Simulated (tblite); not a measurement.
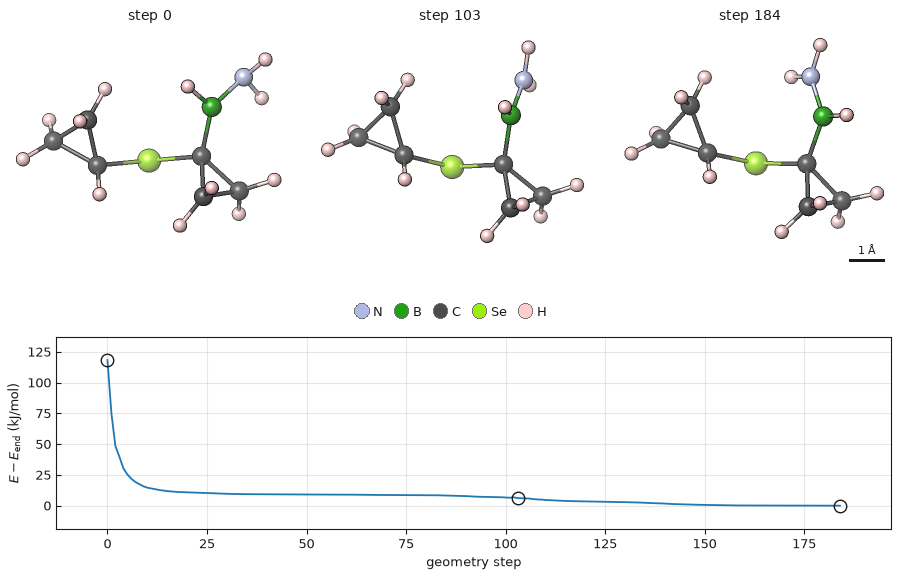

Frames of a relaxation of C$_{6}$H$_{12}$BNSe, marked on the history of the run. A ball-and-stick model, seen face on.

Computed with GFN2-xTB geometry optimisation, gas phase in tblite 0.8.0. 

Q: Describe the path.

A: Over 184 geometry steps the energy falls by 118.3 kJ/mol. The atom that moves furthest after the best rigid fit is an H atom (2.16 Å). By element the largest moves are H 2.16 Å, N 1.03 Å, C 0.52 Å, B 0.47 Å, Se 0.22 Å. Among the contacts that change: B–N 1.523 → 1.376 Å, C–H 1.121 → 1.080 Å, H–N 1.045 → 1.010 Å, C–C 1.515 → 1.485 Å. Among the angles between lasting bonds that change: B–N–H 107.9° → 125.1°, B–N–H 108.7° → 121.7°, Se–C–C 111.4° → 121.0°. Cost: 2.6 s on 1 thread of Arm Neoverse N1, on a shared host. From step 0 to 103: an H atom moves most (1.14 Å), energy −112.1 kJ/mol. From step 103 to 184: an H atom moves most (1.25 Å), energy −6.19 kJ/mol.

```csv
step,"E − E(0), kJ/mol"
0,0.00
1,-43.43
2,-70.02
3,-78.53
4,-87.96
5,-92.94
6,-96.43
7,-99.03
8,-100.78
9,-102.54
10,-103.68
19,-107.35
28,-108.54
37,-109.02
47,-109.21
56,-109.30
65,-109.53
74,-109.66
83,-109.90
92,-110.89
102,-111.51
111,-113.87
120,-114.80
129,-115.40
138,-116.40
147,-117.49
157,-118.10
166,-118.19
175,-118.28
184,-118.32
```
